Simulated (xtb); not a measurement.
CH4NPSi: molecular dynamics

System: CH4NPSi, SMILES N#C[SiH2]P.
Method: GFN2-xTB (xtb 6.7.1).

The geometry was optimised with GFN2-xTB.

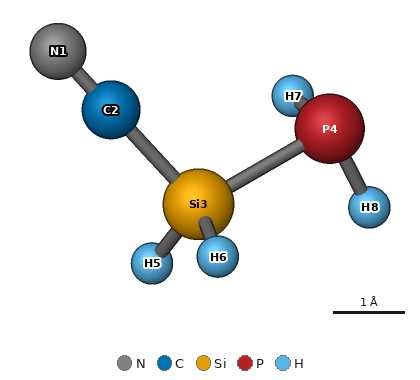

Figure 1. The structure as given in the input (ball-and-stick view, seen at a tilt; atoms are numbered from 1 in the order of the input).

### Input file (mol.xyz)
```
8

N      1.98886    -0.52263     2.07151
C      1.27252    -0.06011     1.30732
Si     0.09920     0.67496     0.05368
P     -1.38418    -0.93520    -0.40885
H      0.94675     1.12280    -1.05671
H     -0.58660     1.79199     0.70475
H     -0.49553    -1.74110    -1.10260
H     -1.84101    -0.33069    -1.56910
```

### File input.inp
```
$md
   temp=200
   time=0.2
   step=0.1
   dump=20
   hmass=1
   shake=0
   nvt=false
$end
```

Command:
```bash
xtb mol.xyz --md --gfn 2 -I input.inp | tee xtb.out
```

### Log
```
* xtb version 6.7.1
   ID    Z sym.   atoms
    1    7 N      1
    2    6 C      2
    3   14 Si     3
    4   15 P      4
    5    1 H      5-8

           -------------------------------------------------
          |                Calculation Setup                |
           -------------------------------------------------

          program call               : xtb mol.xyz --md --gfn 2 -I input.inp
          coordinate file            : mol.xyz
          omp threads                :                     1

           -------------------------------------------------
          |                 G F N 2 - x T B                 |
           -------------------------------------------------

      * Hamiltonian:
        H0-scaling (s, p, d)           1.850000    2.230000    2.230000
        zeta-weighting                 0.500000
      * Dispersion:
        s8                             2.700000
        a1                             0.520000
        a2                             5.000000
        s9                             5.000000
      * Repulsion:
        kExp                           1.500000    1.000000
        rExp                           1.000000
      * Coulomb:
        alpha                          2.000000
        third order                    shell-resolved
        anisotropic                    true
        a3                             3.000000
        a5                             4.000000
        cn-shift                       1.200000
        cn-exp                         4.000000
        max-rad                        5.000000

          ...................................................
          :                      SETUP                      :
          :.................................................:
          :  # basis functions                  32          :
          :  # atomic orbitals                  30          :
          :  # shells                           14          :
          :  # electrons                        22          :
          :  max. iterations                   250          :
          :  Hamiltonian                  GFN2-xTB          :
          :  restarted?                      false          :
          :  GBSA solvation                  false          :
          :  PC potential                    false          :
          :  electronic temp.          300.0000000     K    :
          :  accuracy                    1.0000000          :
          :  -> integral cutoff          0.2500000E+02      :
          :  -> integral neglect         0.1000000E-07      :
          :  -> SCF convergence          0.1000000E-05 Eh   :
          :  -> wf. convergence          0.1000000E-03 e    :
          :  Broyden damping             0.4000000          :
          :  net charge                          0          :
          :  unpaired electrons                  0          :
          ...................................................

 iter      E             dE          RMSdq      gap      omega  full diag
   1    -11.3666574 -0.113667E+02  0.730E+00    4.04       0.0  T
   2    -11.4202367 -0.535793E-01  0.390E+00    4.18       1.0  T
   3    -11.4230148 -0.277814E-02  0.280E+00    3.96       1.0  T
   4    -11.4456663 -0.226515E-01  0.146E+00    3.82       1.0  T
   5    -11.4499090 -0.424279E-02  0.601E-01    3.78       1.0  T
   6    -11.4498419  0.671734E-04  0.431E-01    3.88       1.0  T
   7    -11.4500812 -0.239372E-03  0.147E-01    3.84       1.0  T
   8    -11.4500865 -0.523015E-05  0.442E-02    3.84       1.0  T
   9    -11.4500878 -0.130047E-05  0.134E-02    3.84       2.6  T
  10    -11.4500880 -0.192959E-06  0.435E-03    3.84       8.1  T
  11    -11.4500880  0.308811E-08  0.217E-03    3.84      16.3  T
  12    -11.4500880 -0.151114E-07  0.621E-04    3.84      56.9  T
  13    -11.4500880  0.566391E-10  0.251E-04    3.84     141.0  T

   *** convergence criteria satisfied after 13 iterations ***

         #    Occupation            Energy/Eh            Energy/eV
      -------------------------------------------------------------
         1        2.0000           -0.7619606             -20.7340
       ...           ...                  ...                  ...
         5        2.0000           -0.4927758             -13.4091
         6        2.0000           -0.4907901             -13.3551
         7        2.0000           -0.4811833             -13.0937
         8        2.0000           -0.4648381             -12.6489
         9        2.0000           -0.4492579             -12.2249
        10        2.0000           -0.4206015             -11.4451
        11        2.0000           -0.4020937             -10.9415 (HOMO)
        12                         -0.2609380              -7.1005 (LUMO)
        13                         -0.2574357              -7.0052
        14                         -0.2285932              -6.2203
        15                         -0.2076099              -5.6494
        16                         -0.2002193              -5.4482
       ...                                ...                  ...
        30                          1.1134308              30.2980
      -------------------------------------------------------------
                  HL-Gap            0.1411557 Eh            3.8410 eV
             Fermi-level           -0.3315159 Eh           -9.0210 eV

 SCC (total)                   0 d,  0 h,  0 min,  0.006 sec
 SCC setup                      ...        0 min,  0.000 sec (  1.531%)
 Dispersion                     ...        0 min,  0.000 sec (  0.626%)
 classical contributions        ...        0 min,  0.000 sec (  0.252%)
 integral evaluation            ...        0 min,  0.001 sec ( 16.135%)
 iterations                     ...        0 min,  0.003 sec ( 52.937%)
 molecular gradient             ...        0 min,  0.001 sec ( 26.805%)
 printout                       ...        0 min,  0.000 sec (  1.569%)

         :::::::::::::::::::::::::::::::::::::::::::::::::::::
         ::                     SUMMARY                     ::
         :::::::::::::::::::::::::::::::::::::::::::::::::::::
         :: total energy             -11.287930381794 Eh    ::
         :: gradient norm              0.000097118141 Eh/a0 ::
         :: HOMO-LUMO gap              3.841041789207 eV    ::
         ::.................................................::
         :: SCC energy               -11.450084278317 Eh    ::
         :: -> isotropic ES            0.020430763962 Eh    ::
         :: -> anisotropic ES         -0.000734526579 Eh    ::
         :: -> anisotropic XC          0.019139078687 Eh    ::
         :: -> dispersion             -0.005052421378 Eh    ::
         :: repulsion energy           0.162153896523 Eh    ::
         :: add. restraining           0.000000000000 Eh    ::
         :: total charge              -0.000000000000 e     ::
         :::::::::::::::::::::::::::::::::::::::::::::::::::::

           -------------------------------------------------
          |                Property Printout                |
           -------------------------------------------------

    * Orbital Energies and Occupations

         #    Occupation            Energy/Eh            Energy/eV
      -------------------------------------------------------------
         1        2.0000           -0.7619606             -20.7340
         2        2.0000           -0.6540652             -17.7980
         3        2.0000           -0.6438076             -17.5189
         4        2.0000           -0.5053218             -13.7505
         5        2.0000           -0.4927758             -13.4091
         6        2.0000           -0.4907901             -13.3551
         7        2.0000           -0.4811833             -13.0937
         8        2.0000           -0.4648381             -12.6489
         9        2.0000           -0.4492579             -12.2249
        10        2.0000           -0.4206015             -11.4451
        11        2.0000           -0.4020937             -10.9415 (HOMO)
        12                         -0.2609380              -7.1005 (LUMO)
        13                         -0.2574357              -7.0052
        14                         -0.2285932              -6.2203
        15                         -0.2076099              -5.6494
        16                         -0.2002193              -5.4482
        17                         -0.1618247              -4.4035
        18                         -0.1397860              -3.8038
        19                         -0.0592237              -1.6116
        20                         -0.0472257              -1.2851
        21                         -0.0321304              -0.8743
        22                          0.0520489               1.4163
       ...                                ...                  ...
        30                          1.1134308              30.2980
      -------------------------------------------------------------
                  HL-Gap            0.1411557 Eh            3.8410 eV
             Fermi-level           -0.3315159 Eh           -9.0210 eV

     #   Z          covCN         q      C6AA      α(0)
     1   7 N        0.911    -0.192    25.157     7.254
     2   6 C        1.790     0.005    31.096     9.013
     3  14 Si       3.644     0.465    98.432    19.025
     4  15 P        2.883    -0.224   170.693    23.477
     5   1 H        0.917    -0.050     4.105     3.169
     6   1 H        0.918    -0.062     4.410     3.284
     7   1 H        0.977     0.036     2.502     2.472
     8   1 H        0.977     0.023     2.685     2.561

 Mol. C6AA /au·bohr⁶  :       1657.476604
 Mol. C8AA /au·bohr⁸  :      67089.508092
 Mol. α(0) /au        :         70.253943

Wiberg/Mayer (AO) data.
largest (>0.10) Wiberg bond orders for each atom

 ---------------------------------------------------------------------------
     #   Z sym  total        # sym  WBO       # sym  WBO       # sym  WBO
 ---------------------------------------------------------------------------
     1   7 N    3.034 --     2 C    2.923
     2   6 C    3.885 --     1 N    2.923     3 Si   0.859
     3  14 Si   3.686 --     4 P    0.981     6 H    0.872     5 H    0.870
                             2 C    0.859
     4  15 P    3.098 --     3 Si   0.981     8 H    0.979     7 H    0.974
     5   1 H    0.997 --     3 Si   0.870
     6   1 H    0.996 --     3 Si   0.872
     7   1 H    0.999 --     4 P    0.974
     8   1 H    0.999 --     4 P    0.979
 ---------------------------------------------------------------------------

Topologies differ in total number of bonds
Writing topology from bond orders to xtbtopo.mol

molecular dipole:
                 x           y           z       tot (Debye)
 q only:       -0.170       0.729      -0.642
   full:       -0.549       0.748      -1.246       3.950
molecular quadrupole (traceless):
                xx          xy          yy          xz          yz          zz
 q only:       -2.291      -0.017       2.884      -3.990       1.069      -0.593
  q+dip:       -3.544      -0.673       3.664      -5.694       1.935      -0.120
   full:       -3.848      -0.494       4.172      -5.681       2.949      -0.324

           -------------------------------------------------
          | TOTAL ENERGY              -11.287930381794 Eh   |
          | GRADIENT NORM               0.000097118141 Eh/α |
          | HOMO-LUMO GAP               3.841041789207 eV   |
           -------------------------------------------------
           -------------------------------------------------
          |               Molecular Dynamics                |
           -------------------------------------------------
 trajectories on xtb.trj or xtb.trj.<n>

 MD time /ps        :    0.20
 dt /fs             :    0.10
 SCC accuracy       :    2.00
 temperature /K     :  200.00
 max steps          :  2000
 block length (av.) :  5000
 dumpstep(trj) /fs  :   20.00   200
 dumpstep(coords)/fs: 1000.00 10000
 H atoms mass (amu) :     1
 # deg. of freedom  :    24
 SHAKE off
         time (ps)    <Epot>      Ekin   <T>   T     Etot       error
      0    0.00      0.00000   0.0380    0.    0.   -11.24993    0.0000
    200    0.02    -11.22196   0.0179  564.  472.   -11.25664    0.0001
    400    0.04    -11.24974   0.0219  560.  576.   -11.25663    0.0001
    600    0.06    -11.25937   0.0215  567.  565.   -11.25681    0.0003
    800    0.08    -11.26407   0.0196  568.  515.   -11.25634   -0.0002
   1000    0.10    -11.26666   0.0192  562.  504.   -11.25672    0.0002
   1200    0.12    -11.26832   0.0218  556.  573.   -11.25637   -0.0002
   1400    0.14    -11.26959   0.0200  555.  527.   -11.25668    0.0001
   1600    0.16    -11.27073   0.0165  558.  435.   -11.25641   -0.0001
   1800    0.18    -11.27131   0.0224  553.  590.   -11.25669    0.0001
 average properties
 Epot               :  -11.271957663951937
 Epot (accurate SCC):  -11.277567214031313
 Ekin               :   2.1034840782829922E-002
 Etot               :  -11.250922823169109
 T                  :   553.52363589164952
 normal exit of md()

------------------------------------------------------------------------
------------------------------------------------------------------------
 total:
 *  cpu-time:     0 d,  0 h,  0 min,  8.324 sec
 * ratio c/w:     1.000 speedup
 SCF:
 *  cpu-time:     0 d,  0 h,  0 min,  0.005 sec
 * ratio c/w:     0.969 speedup
 MD:
 *  cpu-time:     0 d,  0 h,  0 min,  8.308 sec
 * ratio c/w:     1.000 speedup
```

### Standard error
```
normal termination of xtb
```

### Trajectory as extended XYZ (Å, eV, eV/Å), 10 frames, from step=0 to step=9
```
8
Properties=species:S:1:pos:R:3 step=0 time_fs=0.0 energy=-307.16023
N     1.9889   -0.5226    2.0715
C     1.2725   -0.0601    1.3073
Si    0.0992    0.6750    0.0537
P    -1.3842   -0.9352   -0.4088
H     0.9467    1.1228   -1.0567
H    -0.5866    1.7920    0.7047
H    -0.4955   -1.7411   -1.1026
H    -1.8410   -0.3307   -1.5691
8
Properties=species:S:1:pos:R:3 step=1 time_fs=20.0 energy=-306.79694
N     2.0471   -0.5697    1.9752
C     1.2225   -0.0504    1.3704
Si    0.0814    0.7104    0.0903
P    -1.3988   -0.9202   -0.4465
H     0.7592    0.8582   -1.2261
H    -0.5527    2.0312    0.7693
H    -0.4670   -1.9504   -0.0396
H    -0.9755   -1.0076   -1.7993
8
Properties=species:S:1:pos:R:3 step=2 time_fs=40.0 energy=-306.90403
N     2.0525   -0.6038    1.9101
C     1.2491   -0.0267    1.3318
Si    0.0504    0.7179    0.1078
P    -1.3900   -0.9200   -0.4765
H     1.2084    1.3095   -0.6301
H    -0.6320    1.8991    0.6422
H    -1.2266   -1.6647    0.6729
H    -0.3865   -1.6380   -1.1675
8
Properties=species:S:1:pos:R:3 step=3 time_fs=60.0 energy=-306.89737
N     2.0540   -0.6339    1.8944
C     1.2726   -0.0416    1.3014
Si    0.0405    0.7446    0.1393
P    -1.3320   -0.9208   -0.5122
H     0.5405    1.2440   -1.1197
H    -0.8663    1.4535    0.9086
H    -1.9527   -0.9136    0.7299
H    -0.5789   -1.9980   -0.1939
8
Properties=species:S:1:pos:R:3 step=4 time_fs=80.0 energy=-306.83324
N     2.0396   -0.6475    1.9051
C     1.3543   -0.0480    1.2053
Si   -0.0215    0.7342    0.1667
P    -1.2804   -0.9504   -0.5225
H     0.3918    1.5817   -0.9681
H    -0.3164    1.8902    1.2261
H    -2.5419   -0.4839   -0.0464
H    -1.0291   -1.7294    0.6661
8
Properties=species:S:1:pos:R:3 step=5 time_fs=100.0 energy=-306.83202
N     2.0234   -0.6113    1.8708
C     1.3806   -0.1092    1.0665
Si   -0.0269    0.7821    0.2343
P    -1.2554   -0.9976   -0.4915
H     0.7554    1.3216   -0.9105
H    -0.7442    1.6913    1.3461
H    -2.2935   -0.2459   -1.0069
H    -1.9233   -1.1649    0.7368
8
Properties=species:S:1:pos:R:3 step=6 time_fs=120.0 energy=-306.89407
N     2.0996   -0.6162    1.8013
C     1.3130   -0.1420    1.1179
Si   -0.0389    0.7740    0.2432
P    -1.2438   -0.9961   -0.4377
H     0.2999    1.6481   -0.8517
H    -0.8363    1.5869    1.0447
H    -1.5055   -0.3729   -1.6570
H    -2.4415   -0.6130    0.0701
8
Properties=species:S:1:pos:R:3 step=7 time_fs=140.0 energy=-306.85458
N     2.1873   -0.6543    1.7078
C     1.3070   -0.0663    1.2601
Si   -0.1010    0.7605    0.2298
P    -1.2688   -0.9823   -0.4223
H     0.6250    1.6062   -0.7465
H    -0.5468    1.4632    1.4013
H    -0.8181   -1.1296   -1.7410
H    -2.3812   -0.1173   -0.8088
8
Properties=species:S:1:pos:R:3 step=8 time_fs=160.0 energy=-306.75269
N     2.2026   -0.6313    1.6210
C     1.3198   -0.0226    1.2346
Si   -0.0392    0.7469    0.3296
P    -1.3531   -0.9758   -0.4449
H     0.6366    1.5087   -0.7562
H    -1.2401    1.6073    0.9533
H    -0.2177   -1.5397   -1.0460
H    -1.7934   -0.4196   -1.6248
8
Properties=species:S:1:pos:R:3 step=9 time_fs=180.0 energy=-306.92021
N     2.2950   -0.6364    1.6134
C     1.3800   -0.0480    1.2407
Si   -0.1318    0.7559    0.3298
P    -1.3700   -0.9504   -0.4787
H     0.6483    1.4481   -0.6585
H    -0.8331    1.7980    1.2033
H    -0.5458   -2.0377   -0.2363
H    -0.7750   -0.7156   -1.7096
```

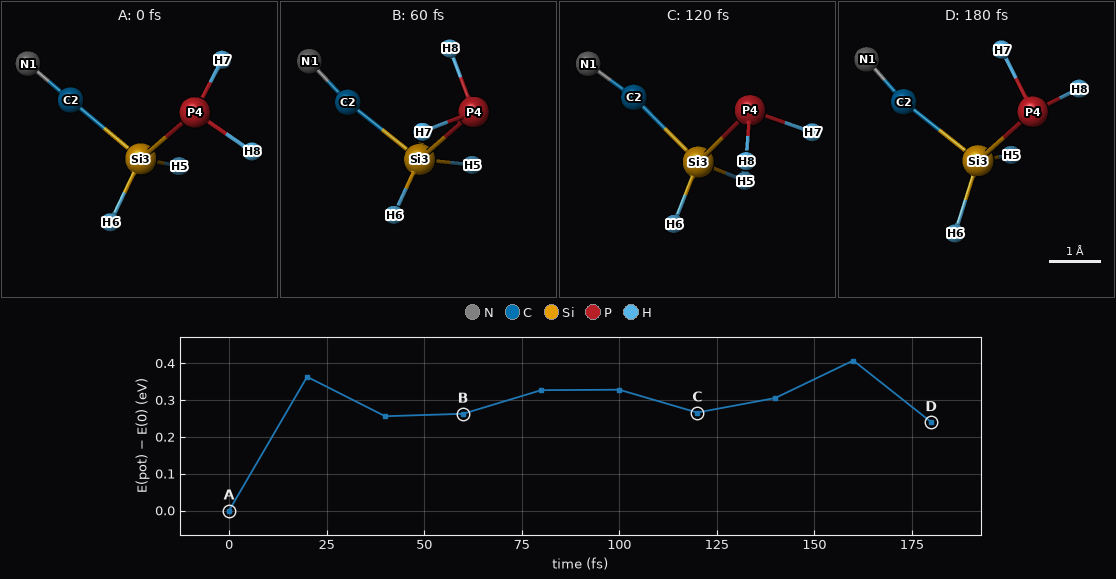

Figure 2. Frames of the molecular dynamics (ball-and-stick, seen at a tilt) above the curves, on which the letters mark them. The trajectory kept here has 10 frames over 180 fs. The potential energy ends 0.240 eV above its first value. After an unweighted best fit of the last frame on the first, the root-mean-square displacement is 0.58 Å, and H8 has moved furthest (1.04 Å).

### Summary

```csv
quantity,value
outcome,finished
trajectory,"10 frames kept, 180 fs"
electrons treated,22
potential energy (first step),−11.287930 hartree
dispersion energy (first step),−0.005052 hartree
basis functions (first step),32
hardware,"1 thread of Intel Xeon @ 2.70GHz, 189 GiB of memory available, shared host"
wall time,8.4 s
peak memory,0.071 GiB
```

### Remarks

So short a trajectory is not equilibrated.
